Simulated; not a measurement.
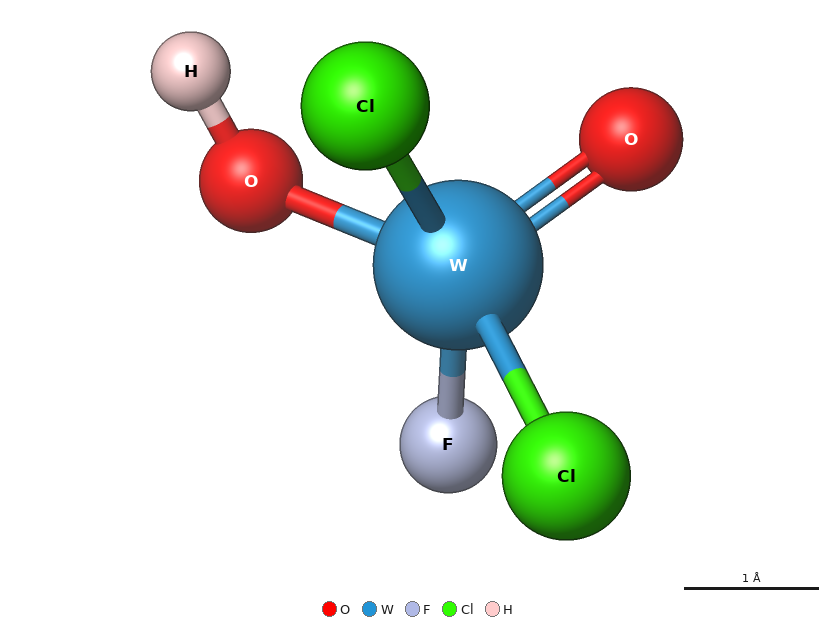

The picture shows the input geometry.

Input:

```yaml
crystal:
  periodic: [false, false, false]
  atoms:
    - {symbol: O, position_ang: [-1.556401, -0.639116, 0.769316]}
    - {symbol: W, position_ang: [-0.321141, -0.021708, -0.177538]}
    - {symbol: O, position_ang: [1.303202, -0.782500, 0.368664]}
    - {symbol: F, position_ang: [-0.200022, -1.212927, -1.593376]}
    - {symbol: Cl, position_ang: [-1.272380, 1.441195, -1.657011]}
    - {symbol: Cl, position_ang: [0.283123, 1.805199, 1.100713]}
    - {symbol: H, position_ang: [1.763620, -0.590153, 1.189233]}
basis:
  gaussian: {orbitals: def2-SVP}
hamiltonian: {xc: {name: PBE}}
md: {timestep: 1 fs, n_steps: 30, ensemble: nve, temperature: 500, initial_velocities: maxwell_boltzmann, seed: 254}
```

Command:

```sh
dft run in.yaml --threads 4 --pin off --events-out ev --progress --plain --max-ram 10444MiB
```

Result (its end):

```
mean field -33675.94690060 eV, -1237.5682222203 hartree, gradient 1.9e-5 eV, S^2 0.000000; 1 other end points of the search recorded, 0 dependent functions left out
the calculation of the forces begins
reference -33675.94696690 eV, -1237.5682246569 hartree; 37, 37 occupied and 78, 78 virtual orbitals, 1189 factors
md step    30: t =    30.00 fs  T =   143.1 K  F+E_penalty+E_count = -33675.94690060 eV  E_kin = 0.092478 eV  conserved = -33675.85442212 eV  (35 SCF iters)
Total energy: -33675.94696690 eV, -1237.5682246569 hartree
Atom 0 at    -1.614962    -0.628761     0.774633 Å, force    -0.871237    -0.671004     0.903855 eV/Å
Atom 1 at    -0.353852    -0.054528    -0.170142 Å, force     2.982442     1.973682    -0.808058 eV/Å
Atom 2 at     1.458070    -0.586813     0.273287 Å, force    -0.040303    -0.462518     1.690195 eV/Å
Atom 3 at    -0.171246    -1.255015    -1.609580 Å, force    -0.243471     0.012741     0.207759 eV/Å
Atom 4 at    -1.220166     1.490795    -1.691082 Å, force     0.037310    -0.431379     0.311348 eV/Å
Atom 5 at     0.336752     1.855645     1.145775 Å, force    -0.638036    -0.564620    -0.333958 eV/Å
Atom 6 at     1.936108    -0.599919     1.188567 Å, force    -1.226705     0.143098    -1.971141 eV/Å
Dipole moment:     0.284988    -0.196487     0.233240 e Å
```

The calculation finished and met its thresholds.

A run of the calculation behind this (7 atoms in its input) took 46 s of wall time on 4 threads of Arm Neoverse V2. The host was shared with other jobs. The program was a development build.
